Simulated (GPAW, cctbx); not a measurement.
# Bonding in SrYCdAsS6 as X-rays see it

Aim: compute the bonding part of the density of SrYCdAsS6, find which reflections carry it, and see how it biases an ordinary refinement.

The cell comes from substitution in a known structure type and wasn't matched to any measured phase. All numbers below are calculated.

## Step 1: Find the equilibrium geometry

The density hangs on the geometry, so cell and atoms are relaxed first, with the symmetry held. The cutoff is set higher than for the density because stress converges slowly with plane waves.

Settings: GPAW 26.7.0, PBE, 570 eV, 3×3×3 k-points, Fermi–Dirac width 0.05 eV, BFGS to 0.03 eV/Å.

```text
cell
1.0
     0.000000000    4.876000000    4.876000000
     4.876000000    0.000000000    4.876000000
     4.876000000    4.876000000    0.000000000
Cd Y Sr As S
1 1 1 1 6
Direct
0.750000000 0.750000000 0.750000000
0.500000000 0.500000000 0.500000000
0.250000000 0.250000000 0.250000000
0.000000000 0.000000000 0.000000000
0.231400000 0.231400000 0.768600000
0.768600000 0.768600000 0.231400000
0.231400000 0.768600000 0.231400000
0.768600000 0.231400000 0.768600000
0.231400000 0.768600000 0.768600000
0.768600000 0.231400000 0.231400000
```

```console
$ OMP_NUM_THREADS=1 mpirun -n 4 gpaw python run.py > gpaw.log
```

```text
BFGS:    0      -41.902836        1.209726
BFGS:    1      -42.016678        0.825871
BFGS:    2      -42.136835        0.340321
BFGS:    3      -42.143385        0.322081
...
BFGS:    6      -42.203042        0.176553
BFGS:    7      -42.208422        0.063050
BFGS:    8      -42.209024        0.006107
cell  7.0092 7.0092 7.0092  60.00 60.00 60.00
volume 243.493 A^3, largest force 0.006 eV/A, largest stress 0.03 GPa
```

After 8 steps the volume has changed by +5.0 % and the energy by -0.306 eV; the largest stress left is 0.03 GPa. It took 1.7 min on 4 cores of Arm Neoverse V2 (shared host), peak memory 1.5 GiB.

Relaxed structure: F-43m (no. 216), a = 9.9125 Å, b = 9.9125 Å, c = 9.9125 Å, α = 90.00°, β = 90.00°, γ = 90.00°.

| atom | mult. | x | y | z |
| --- | --- | --- | --- | --- |
| Cd1 | 4 | 1/4 | 3/4 | 3/4 |
| Y1 | 4 | 1/2 | 0 | 0 |
| Sr1 | 4 | 1/4 | 1/4 | 3/4 |
| As1 | 4 | 0 | 0 | 0 |
| S1 | 24 | 1/2 | 0.2626 | 0 |

## Step 2: The all-electron density

X-rays see the whole electron density, so the PAW density is rebuilt with its core regions. Subtracting spherical free atoms from the same code cancels the cores and leaves the deformation density Δρ, the part due to bonding.

Settings: PBE, 450 eV, 4×4×4 k-points, Fermi–Dirac width 0.05 eV; primitive cell of 10 atoms.

```console
$ OMP_NUM_THREADS=1 mpirun -n 4 gpaw python run.py > gpaw.log
```

```text
|iter:   1|       0s |  -45.208258 | -0.32 |       |
|iter:   2|       1s |  -44.416104 | -1.66 | -1.01 |
|iter:   3|       2s |  -42.188362 | -1.11 | -1.07 |
...
|iter:   8|       8s |  -42.119785c| -5.51 | -3.13 |
|iter:   9|       9s |  -42.119734c| -6.38 | -3.59 |
|iter:  10|      10s |  -42.119746c| -7.52c| -4.24c|
```

```text
grid (70, 70, 70)  electrons 254.000  moved by bonding 2.108 e
deformation density beyond 0.5 A of the nuclei: max 0.119, min -0.099 e/A^3
atom        x       y       z   Voronoi charge  moment
Cd1    0.2500  0.2500  0.2500      0.589       0.00
Y 2    0.5000  0.5000  0.5000      0.241       0.00
Sr3    0.7500  0.7500  0.7500      0.361       0.00
As4    0.0000  0.0000  0.0000      0.341       0.00
S 5    0.7626  0.2374  0.7626     -0.255       0.00
S 6    0.2374  0.7626  0.2374     -0.255       0.00
S 7    0.2374  0.2374  0.7626     -0.255       0.00
S 8    0.7626  0.7626  0.2374     -0.255       0.00
S 9    0.2374  0.7626  0.7626     -0.255       0.00
S 10   0.7626  0.2374  0.2374     -0.255       0.00
mean inner potential of superposed free atoms 14.111 V
total magnetic moment 0.000 muB
```

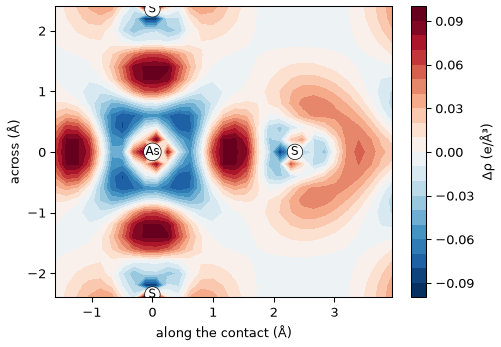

Deformation density in a plane through the shortest contact of the As atom at the origin; red gains electrons, blue loses them.

S gains most (-0.25 e) and Cd loses most (+0.59 e); S is the most electronegative element, but the order of the others doesn't follow electronegativity. Such charges fall far short of formal ones, since overlapping free atoms already put density on their neighbours. Along the shortest contact from the As atom at the map's origin, As–S at 2.35 Å, Δρ is +0.11 e/Å³ at the midpoint and highest, +0.12, 1.29 Å from As (points within 0.5 Å of a nucleus left out): a bond charge, the mark of covalency. At the midpoints of other shortest contacts it is +0.04 (Y–S, 2.60 Å) and -0.01 (S–S, 3.33 Å) e/Å³. Point values carry grid noise of about 0.01 e/Å³. The run needed 10 iterations, 19 s.

## Step 3: From the density to structure factors

The Fourier components of Δρ, added to those of the free atoms, give the static X-ray structure factors; the Mott–Bethe relation turns them into the Fourier components V of the potential that fast electrons feel.

```text
static structure factors of the conventional cell: F in electrons, V (Mott-Bethe) in volts
   h  k  l      d  |F| table  |F| free   |F| DFT   change   |V| free  |V| DFT  change %
   1  1  1  5.7230    42.239    42.077    41.191   -0.886     0.267    0.111    -58.4
   0  2  0  4.9563    61.045    60.768    62.741    1.972     1.483    1.255    -15.4
   0  2  2  3.5046   446.811   447.106   444.151   -2.955     3.473    3.644      4.9
   1  3  1  2.9887    45.728    45.629    45.422   -0.208     0.363    0.359     -1.0
   2  2  2  2.8615   330.320   330.535   333.542    3.007     4.034    3.918     -2.9
   0  4  0  2.4781   762.998   763.206   764.756    1.549     7.122    7.078     -0.6
   1  3  3  2.2741    61.037    60.929    60.829   -0.101     0.592    0.593      0.2
   0  4  2  2.2165    34.525    34.874    34.788   -0.086     0.749    0.751      0.3
   2  4  2  2.0234   387.269   386.682   387.270    0.587     2.200    2.188     -0.5
   3  3  3  1.9077    77.525    77.627    77.649    0.021     0.755    0.754     -0.2
   1  5  1  1.9077    41.045    40.870    40.569   -0.300     0.364    0.373      2.4
   0  4  4  1.7523   658.177   658.165   657.179   -0.987     4.987    5.002      0.3
   1  5  3  1.6755    29.642    29.415    29.980    0.565     0.150    0.145     -3.4
   2  4  4  1.6521    26.371    26.470    25.045   -1.425     0.442    0.461      4.1
```

The largest X-ray change is +3.01 e on 222, 0.9 % of |F|. For electrons V goes as (Z − F)/g², so a change of F counts against Z − F, which is small at low angle and wherever the atoms' terms cancel: |V| of 111 moves by -58.4 % (0.27 to 0.11 V) against -2.1 % in |F|. These compare absolute values; so weak a component may also change sign. The last three rows still change by up to 1.43 e; the table stops while the angles are still low. The tabulated Hartree–Fock atoms differ from the free DFT atoms by up to 0.59 e, so the choice of reference atom matters too.

## Step 4: Which functional?

The same geometry is run with other functionals, to see whether the bonding signal is larger than the spread between approximations. Free atoms are LDA for LDA and PBE otherwise; meta-GGAs and hybrids keep PBE cores. Any other changed setting is in the row's label.

| run | ΔF 222 (e) | ΔF 022 (e) | ΔF 020 (e) | q(S) (e) | moved (e) | time |
| --- | --- | --- | --- | --- | --- | --- |
| PBE | +3.007 | -2.955 | +1.972 | -0.255 | 2.108 | 19 s |
| LDA | +2.564 | -2.708 | +1.856 | -0.236 | 1.938 | 19 s |
| r2SCAN | +3.269 | -3.412 | +1.993 | -0.292 | 2.438 | 50 s |

At the base's settings ΔF(222) spans +2.564 to +3.269 e, a spread of 23 % of the PBE value; over the three listed reflections the spread is at most 24 %, so sign and size hold across the functionals. Times are from shared hosts.

## Step 5: What a spherical-atom refinement makes of it

Routine crystallography fits spherical atoms. To see the bias, intensities are simulated from tabulated atoms plus the DFT change ΔF, so that bonding alone can misfit (16048 reflections of the full sphere, merged to the counts below, to 0.4 Å, 1 % proportional noise plus counting noise, assumed isotropic U as listed, Δρ smeared by the mean U) and refined with cctbx over different ranges.

| range | data | R1 | GooF | U Cd1 (true 0.0058) | U Y1 (true 0.0062) | U Sr1 (true 0.0063) | U As1 (true 0.0066) | largest shift (Å) | Δρ max, min (e/Å³) |
| --- | --- | --- | --- | --- | --- | --- | --- | --- | --- |
| all data | 853 | 0.0058 | 1.02 | 0.0058 | 0.0062 | 0.0063 | 0.0066 | 0.0000 | 0.20, -0.22 |
| low resolution, d > 0.84 | 118 | 0.0042 | 1.26 | 0.0057 | 0.0062 | 0.0063 | 0.0065 | 0.0000 | 0.14, -0.07 |
| high order, d < 0.75 | 697 | 0.0066 | 0.97 | 0.0058 | 0.0062 | 0.0063 | 0.0066 | 0.0001 | 0.18, -0.18 |
| occupancies free, d > 0.7 | 186 | 0.0042 | 1.21 | 0.0058 | 0.0061 | 0.0063 | 0.0067 | 0.0000 | 0.14, -0.11 |

With all data GooF is 1.02, so at this noise the bonding hardly shows; the top residual peak, near noise level, lies 1.55 Å from Sr and 2.37 Å from S. No U is off by more than 3 s.u. at low resolution. With Cd1 held at 1 and the scale free, the other occupancies refine to Y1 0.998(0.002), Sr1 0.999(0.002), As1 1.002(0.002) and S1 1.000(0.002), within three s.u. of full.

## Step 6: Answer

Bonding moves 2.11 e in the primitive cell of SrYCdAsS6 and changes the structure factors of the conventional cell in the table above by at most 3.01 e (222, 0.9 %), and among reflections above 2 % of the strongest by up to 5.4 % (244). The shortest bond, As–S, has Δρ = +0.11 e/Å³ at its midpoint, a covalent bond charge. At the base's settings ΔF(222) spans +2.564 to +3.269 e, a spread of 23 % of the PBE value; over the three listed reflections the spread is at most 24 %, so sign and size hold across the functionals. With all data GooF is 1.02, so at this noise the bonding hardly shows. Limits: static density, frozen cores, no spin–orbit coupling.

[Outputs are excerpts: Python notices, other lines and further rows are left out; steps that failed or that the build refused (PBEsol, TPSS) are not shown.]

[Logs are printed without paths, hosts, clocks, repeated set-up lines and the standing remarks that a program may print on its own settings, such as how far it seeks lower states.]
